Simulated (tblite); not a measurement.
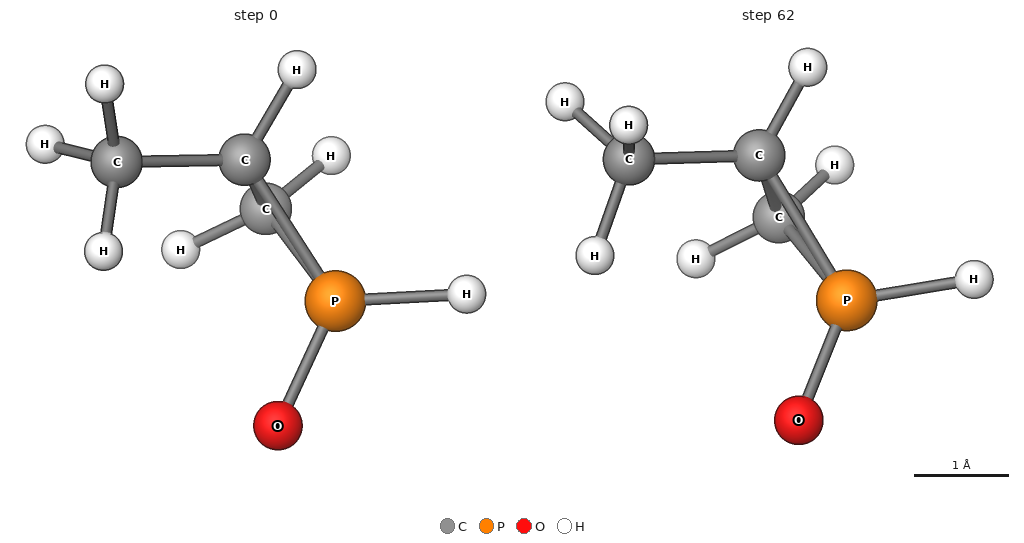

The structure of C$_{3}$H$_{7}$OP before (left) and after (right) a relaxation, at one scale.

A ball-and-stick model, seen from a free direction.

The calculation used tblite 0.8.0, GFN2-xTB geometry optimisation, gas phase. 

Question: What changed between the two?

Answer: An H atom moves most after the best rigid fit: 0.58 Å. By element the largest moves are H 0.58 Å, O 0.32 Å, C 0.09 Å, P 0.08 Å. Some distances before and after: C–H 1.126 → 1.083 Å, H–P 1.418 → 1.380 Å, C–C 1.526 → 1.564 Å, O–P 1.491 → 1.465 Å. Bond angles that change, for instance: C–P–H 118.9° → 110.5°, C–P–H 118.7° → 111.7°, C–P–O 117.1° → 123.4°. Groups turn about C–C by about 35°. After 62 geometry steps the energy has fallen by 31.4 kJ/mol.

Cost: the GFN2-xTB geometry optimisation behind this (12 atoms in its input) needed 0.39 s (wall time) on one thread of Arm Neoverse N1, with a peak memory of 0.18 GiB. The host was shared, so the time is rough.
